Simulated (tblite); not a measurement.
# Run report: C5H13BGeO, geometry relaxation

- system: C5H13BGeO
- method: GFN2-xTB geometry optimisation, gas phase (tblite 0.8.0)

It belongs to a series of runs on one base structure; here: H on C replaced by OGeH3.

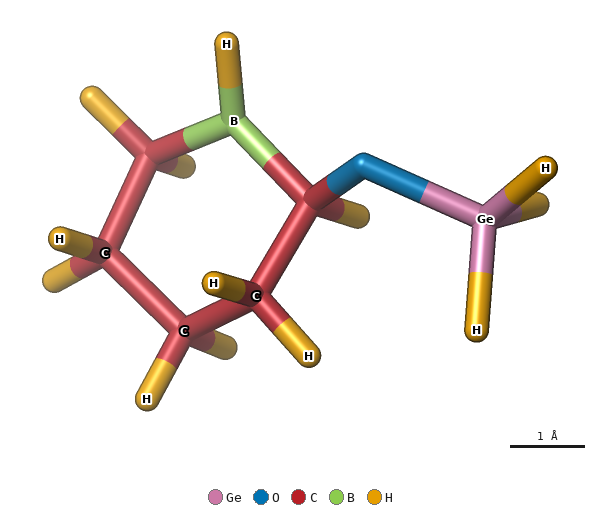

Figure 1. The starting structure (stick view, seen at a tilt). Sticks mark near contacts. Bond lengths as drawn: B–C 1.59 to 1.60 Å, B–H 1.20 Å, C–C 1.54 to 1.55 Å, C–H 1.10 to 1.12 Å, C–O 1.39 Å, Ge–H 1.54 to 1.55 Å and Ge–O 1.81 Å.

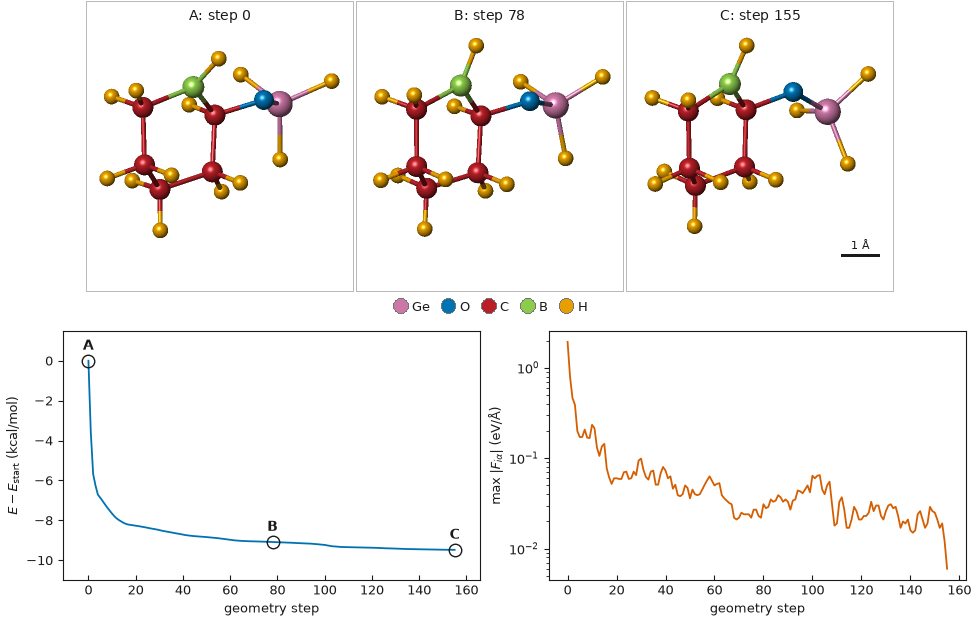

Figure 2. Frames of the relaxation (ball-and-stick view, seen at a tilt) above the curves, on which the letters mark them (steps are counted from 0).

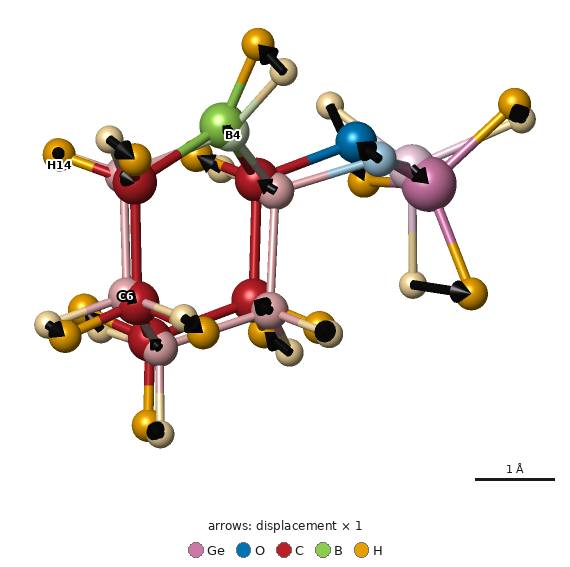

Figure 3. Start (faint) and end (solid) with the displacements as black arrows, at true length (ball-and-stick view, seen at a tilt). The two geometries are laid on each other by the best rigid fit. The largest move after the best rigid fit is that of H9, 1.11 Å. Largest moves by element: H 1.11 Å, O 0.47 Å, C 0.34 Å, Ge 0.31 Å, B 0.12 Å. Distances before and after: Ge1–O2 1.811 → 1.736 Å, Ge1–H10 1.542 → 1.487 Å, Ge1–H11 1.551 → 1.506 Å, O2–C3 1.391 → 1.427 Å. Among the angles that change: Ge1–O2–C3 110.4° → 128.6°, O2–Ge1–H10 109.2° → 100.4°, O2–C3–H12 113.5° → 107.9°. The energy falls by 9.47 kcal/mol in 155 geometry steps. The largest force component goes from 1.9 to 0.006 eV/Å. (Atoms are counted from 1 in the order of the input.)

The input and output of the run follow.

### The input
```
{"job": {"kind": "relax", "xc": "GFN2-xTB", "basis": "xTB"}, "charge": 0, "multiplicity": 1}
Ge     3.309300    -0.239600    -0.126000
O      1.836200    -0.446900     0.906300
C      0.733900     0.148600     0.302700
B     -0.293600     0.613900     1.433800
C     -1.760300     1.011200     0.978600
C     -2.312200    -0.032200    -0.013900
C     -1.325900    -0.306000    -1.169200
C      0.024300    -0.843800    -0.636900
H      3.508700     1.261600    -0.453600
H      4.543600    -0.753300     0.641500
H      3.146800    -1.050300    -1.438300
H      0.982000     1.077200    -0.259100
H     -0.063100     0.414600     2.594600
H     -1.707000     2.003800     0.470000
H     -2.430500     1.098600     1.856700
H     -2.523600    -0.978400     0.543000
H     -3.266000     0.341500    -0.428400
H     -1.157900     0.617700    -1.747600
H     -1.777100    -1.058000    -1.842900
H     -0.147100    -1.809900    -0.103700
H      0.670200    -1.053500    -1.507900
```

The first line tells a small driver script what to run in tblite; the rest is the geometry in Å.

Launched with:
```bash
OMP_NUM_THREADS=1 python <driver script> task.json out
```

### What the program printed
```
step      E/eV     max force
  0    -668.17577    2.035
  1    -668.33049    1.142
  2    -668.42179    0.581
  3    -668.44702    0.450
  4    -668.46665    0.212
  5    -668.47338    0.219
  6    -668.48054    0.208
  7    -668.48761    0.235
  8    -668.49494    0.234
  9    -668.50135    0.200
 10    -668.50785    0.269
 11    -668.51377    0.253
 12    -668.51859    0.163
 13    -668.52231    0.140
 14    -668.52547    0.140
 15    -668.52835    0.158
 16    -668.53056    0.092
 17    -668.53183    0.074
 18    -668.53258    0.067
 19    -668.53327    0.083
 20    -668.53408    0.081
 21    -668.53496    0.089
 22    -668.53584    0.089
 23    -668.53671    0.072
 24    -668.53769    0.082
 25    -668.53877    0.079
 26    -668.53978    0.076
 27    -668.54064    0.080
 28    -668.54151    0.077
 29    -668.54256    0.100
 30    -668.54380    0.108
 31    -668.54497    0.094
 32    -668.54595    0.086
 33    -668.54689    0.074
 34    -668.54795    0.084
 35    -668.54904    0.091
 36    -668.54993    0.059
 37    -668.55067    0.055
 38    -668.55148    0.070
 39    -668.55250    0.097
 40    -668.55359    0.099
 41    -668.55453    0.063
 42    -668.55526    0.064
 43    -668.55589    0.061
 44    -668.55649    0.069
 45    -668.55698    0.045
 46    -668.55736    0.038
 47    -668.55769    0.045
 48    -668.55805    0.067
 49    -668.55846    0.068
 50    -668.55892    0.047
 51    -668.55939    0.053
 52    -668.55984    0.054
 53    -668.56029    0.057
 54    -668.56081    0.050
 55    -668.56142    0.056
 56    -668.56213    0.059
 57    -668.56288    0.071
 58    -668.56358    0.070
 59    -668.56413    0.064
 60    -668.56482    0.051
 61    -668.56558    0.058
 62    -668.56616    0.058
 63    -668.56660    0.043
 64    -668.56696    0.040
 65    -668.56727    0.038
 66    -668.56758    0.046
 67    -668.56782    0.037
 68    -668.56797    0.026
 69    -668.56808    0.023
 70    -668.56819    0.027
 71    -668.56834    0.032
 72    -668.56852    0.026
 73    -668.56870    0.028
 74    -668.56888    0.028
 75    -668.56904    0.028
 76    -668.56919    0.029
 77    -668.56933    0.029
 78    -668.56945    0.024
 79    -668.56958    0.025
 80    -668.56976    0.037
 81    -668.57000    0.040
 82    -668.57026    0.042
 83    -668.57050    0.044
 84    -668.57071    0.038
 85    -668.57095    0.037
 86    -668.57126    0.043
 87    -668.57159    0.037
 88    -668.57186    0.040
 89    -668.57208    0.040
 90    -668.57227    0.034
 91    -668.57247    0.029
 92    -668.57269    0.035
 93    -668.57292    0.037
 94    -668.57318    0.044
 95    -668.57352    0.047
 96    -668.57395    0.047
 97    -668.57444    0.051
 98    -668.57490    0.051
 99    -668.57543    0.052
100    -668.57600    0.065
101    -668.57695    0.076
102    -668.57792    0.075
103    -668.57874    0.069
104    -668.57922    0.055
105    -668.57973    0.042
106    -668.58009    0.052
107    -668.58042    0.055
108    -668.58063    0.036
109    -668.58076    0.022
110    -668.58086    0.021
111    -668.58096    0.033
112    -668.58109    0.038
113    -668.58124    0.030
114    -668.58136    0.020
115    -668.58143    0.020
116    -668.58150    0.023
117    -668.58159    0.033
118    -668.58172    0.031
119    -668.58192    0.027
120    -668.58206    0.022
121    -668.58217    0.024
122    -668.58231    0.025
123    -668.58252    0.028
124    -668.58282    0.039
125    -668.58312    0.035
126    -668.58332    0.031
127    -668.58340    0.031
128    -668.58357    0.025
129    -668.58374    0.022
130    -668.58396    0.029
131    -668.58411    0.030
132    -668.58426    0.032
133    -668.58446    0.031
134    -668.58475    0.031
135    -668.58492    0.023
136    -668.58503    0.022
137    -668.58514    0.022
138    -668.58524    0.022
139    -668.58533    0.026
140    -668.58539    0.019
141    -668.58545    0.022
142    -668.58552    0.019
143    -668.58561    0.028
144    -668.58571    0.029
145    -668.58581    0.026
146    -668.58592    0.021
147    -668.58605    0.027
148    -668.58619    0.031
149    -668.58631    0.028
150    -668.58641    0.025
151    -668.58648    0.021
152    -668.58653    0.017
153    -668.58658    0.019
154    -668.58661    0.013
155    -668.58664    0.007
```

### Trajectory as extended XYZ (Å, eV, eV/Å), 5 of the 156 frames kept, from step=0 to step=155
```
21
Properties=species:S:1:pos:R:3:forces:R:3 step=0 energy=-668.17577
Ge    3.3093   -0.2396   -0.1260    0.3670  -0.3570   0.1990
O     1.8362   -0.4469    0.9063    1.9330   0.0370  -0.6340
C     0.7339    0.1486    0.3027   -1.7980   0.5630   0.5450
B    -0.2936    0.6139    1.4338   -0.3760  -0.5890   0.5340
C    -1.7603    1.0112    0.9786    0.3620   0.3610   0.1610
C    -2.3122   -0.0322   -0.0139   -0.1740  -0.1330  -0.0370
C    -1.3259   -0.3060   -1.1692   -0.0190  -0.1750   0.4310
C     0.0243   -0.8438   -0.6369   -0.5340  -0.2720  -0.5520
H     3.5087    1.2616   -0.4536   -0.2040  -0.4630   0.0930
H     4.5436   -0.7533    0.6415   -0.5400   0.1130  -0.1780
H     3.1468   -1.0503   -1.4383    0.0870   0.3480   0.4120
H     0.9820    1.0772   -0.2591    0.1350  -0.3550  -0.1390
H    -0.0631    0.4146    2.5946    0.0880   0.2980  -0.6690
H    -1.7070    2.0038    0.4700   -0.2590  -0.5920   0.3110
H    -2.4305    1.0986    1.8567    0.1480   0.0890  -0.6280
H    -2.5236   -0.9784    0.5430    0.1910   0.6370  -0.4640
H    -3.2660    0.3415   -0.4284    0.2920  -0.2450   0.1220
H    -1.1579    0.6177   -1.7476   -0.0530  -0.2910   0.2360
H    -1.7771   -1.0580   -1.8429    0.2440   0.3080   0.2240
H    -0.1471   -1.8099   -0.1037    0.1700   0.7380  -0.2460
H     0.6702   -1.0535   -1.5079   -0.0610  -0.0210   0.2800
21
Properties=species:S:1:pos:R:3:forces:R:3 step=39 energy=-668.55250
Ge    3.4314   -0.2656   -0.1507   -0.0800   0.0020   0.0540
O     1.9203   -0.3208    0.7187    0.0410  -0.0020  -0.0640
C     0.6557    0.1750    0.2705    0.0140   0.0010  -0.0240
B    -0.3062    0.5894    1.4567    0.0800  -0.0110  -0.0090
C    -1.7876    0.9185    1.0399    0.0440   0.0060   0.0100
C    -2.3460   -0.0559   -0.0079    0.0120  -0.0200  -0.0270
C    -1.3681   -0.2764   -1.1592    0.0350  -0.0210  -0.0110
C    -0.0331   -0.8307   -0.6674    0.0010   0.0100   0.0070
H     3.7530    1.1517   -0.5499   -0.0350   0.0130  -0.0060
H     4.3794   -0.7940    0.8642   -0.0200  -0.0160   0.0370
H     3.4305   -1.1129   -1.3953   -0.0230  -0.0260  -0.0210
H     0.8252    1.0866   -0.3296    0.0150   0.0290   0.0200
H     0.0946    0.6640    2.5506   -0.0240   0.0290   0.0170
H    -1.7710    1.9186    0.5929   -0.0310   0.0130   0.0070
H    -2.4812    0.9745    1.8803    0.0040  -0.0020   0.0050
H    -2.5512   -1.0129    0.4761    0.0160  -0.0210  -0.0030
H    -3.2920    0.3221   -0.4018   -0.0160   0.0010  -0.0090
H    -1.1973    0.6700   -1.6797   -0.0010  -0.0130   0.0160
H    -1.8047   -0.9753   -1.8768   -0.0030   0.0010   0.0090
H    -0.1911   -1.7624   -0.1186    0.0070   0.0130  -0.0410
H     0.6306   -1.0466   -1.5135   -0.0390   0.0130   0.0330
21
Properties=species:S:1:pos:R:3:forces:R:3 step=78 energy=-668.56945
Ge    3.4139   -0.3665   -0.1092    0.0110   0.0060  -0.0070
O     1.8936   -0.3290    0.7281   -0.0100   0.0170   0.0010
C     0.6636    0.2117    0.2447   -0.0190   0.0000  -0.0080
B    -0.2876    0.7024    1.4089    0.0090   0.0090   0.0080
C    -1.8140    0.8626    1.0702    0.0060  -0.0110   0.0020
C    -2.3327   -0.1218    0.0134   -0.0020  -0.0030  -0.0060
C    -1.3754   -0.2305   -1.1700    0.0000   0.0100  -0.0080
C    -0.0101   -0.7549   -0.7370   -0.0090  -0.0030  -0.0090
H     3.7425    1.0164   -0.6129    0.0060  -0.0070  -0.0060
H     4.3217   -0.8259    0.9753    0.0010  -0.0030  -0.0040
H     3.4247   -1.3136   -1.2829   -0.0120  -0.0070   0.0120
H     0.8811    1.1357   -0.3267    0.0040   0.0080   0.0180
H     0.1580    1.0158    2.4423    0.0050  -0.0120   0.0080
H    -1.9355    1.8807    0.6803   -0.0020  -0.0130   0.0060
H    -2.4524    0.8132    1.9546   -0.0070   0.0020  -0.0060
H    -2.4489   -1.1080    0.4680    0.0180   0.0020   0.0140
H    -3.3172    0.1938   -0.3402   -0.0060  -0.0030  -0.0090
H    -1.2563    0.7541   -1.6283    0.0040   0.0060  -0.0230
H    -1.7982   -0.9009   -1.9220    0.0050   0.0010   0.0070
H    -0.1201   -1.7256   -0.2491    0.0010   0.0070   0.0120
H     0.6406   -0.8927   -1.6080   -0.0040  -0.0050  -0.0030
21
Properties=species:S:1:pos:R:3:forces:R:3 step=116 energy=-668.58150
Ge    3.3455   -0.5102   -0.1317   -0.0030   0.0210   0.0100
O     1.9233   -0.0568    0.7534    0.0000   0.0010   0.0090
C     0.6650    0.4042    0.2625    0.0110  -0.0040   0.0090
B    -0.3326    0.7594    1.4391    0.0000   0.0070  -0.0050
C    -1.8658    0.8029    1.0923    0.0070  -0.0060  -0.0030
C    -2.2836   -0.2092    0.0163    0.0020   0.0050   0.0040
C    -1.3331   -0.1803   -1.1773   -0.0060   0.0040   0.0020
C     0.0832   -0.5687   -0.7693    0.0010   0.0010   0.0060
H     3.8530    0.6365   -0.9703   -0.0090  -0.0050  -0.0100
H     4.2590   -0.8369    0.9955    0.0010   0.0050  -0.0020
H     3.1157   -1.6984   -1.0275    0.0050  -0.0150   0.0030
H     0.8301    1.3677   -0.2576   -0.0090  -0.0110  -0.0100
H     0.0836    1.0407    2.4935   -0.0050   0.0000   0.0070
H    -2.0764    1.8094    0.7119    0.0120   0.0000   0.0080
H    -2.5056    0.6842    1.9693    0.0050  -0.0070  -0.0110
H    -2.2785   -1.2111    0.4513    0.0010   0.0000  -0.0070
H    -3.3024    0.0002   -0.3192    0.0070  -0.0060  -0.0090
H    -1.3258    0.8214   -1.6136    0.0020   0.0080   0.0020
H    -1.6848   -0.8757   -1.9428   -0.0170   0.0050  -0.0040
H     0.0820   -1.5686   -0.3279   -0.0040  -0.0030   0.0020
H     0.7392   -0.5937   -1.6481   -0.0030  -0.0010  -0.0010
21
Properties=species:S:1:pos:R:3:forces:R:3 step=155 energy=-668.58664
Ge    3.3204   -0.5332   -0.1422   -0.0040  -0.0050   0.0030
O     1.9429    0.0052    0.7672   -0.0030   0.0030  -0.0030
C     0.6679    0.4263    0.2851   -0.0030   0.0000  -0.0010
B    -0.3413    0.7345    1.4644    0.0010   0.0000   0.0010
C    -1.8712    0.7726    1.1030    0.0020  -0.0020  -0.0040
C    -2.2754   -0.1998   -0.0138    0.0020   0.0000  -0.0040
C    -1.3020   -0.1438   -1.1876    0.0000   0.0000   0.0010
C     0.1035   -0.5469   -0.7559    0.0000   0.0010  -0.0030
H     3.7090    0.4691   -1.1999    0.0030   0.0040  -0.0020
H     4.3327   -0.6377    0.9425   -0.0020   0.0040   0.0010
H     3.0766   -1.8643   -0.8033   -0.0010  -0.0010  -0.0020
H     0.8034    1.3966   -0.2307    0.0020  -0.0010   0.0040
H     0.0588    0.9857    2.5327   -0.0020   0.0010   0.0000
H    -2.0819    1.7927    0.7609    0.0000   0.0020   0.0010
H    -2.5194    0.6164    1.9674    0.0020   0.0000   0.0010
H    -2.2874   -1.2156    0.3877    0.0000   0.0030   0.0000
H    -3.2853    0.0281   -0.3637    0.0010   0.0000   0.0000
H    -1.2814    0.8691   -1.5978    0.0030  -0.0050   0.0040
H    -1.6430   -0.8172   -1.9776    0.0000   0.0030   0.0060
H     0.0871   -1.5477   -0.3169   -0.0020  -0.0010  -0.0020
H     0.7771   -0.5731   -1.6218    0.0020  -0.0030  -0.0040
```

### Results in brief

```tsv
quantity	value
outcome	converged
total energy	−668.5866 eV
hardware	1 CPU thread, shared host
wall time	2 s
peak memory	0.18 GiB
```

Hardware: one thread of Arm Neoverse N1. The machine was shared with other jobs.
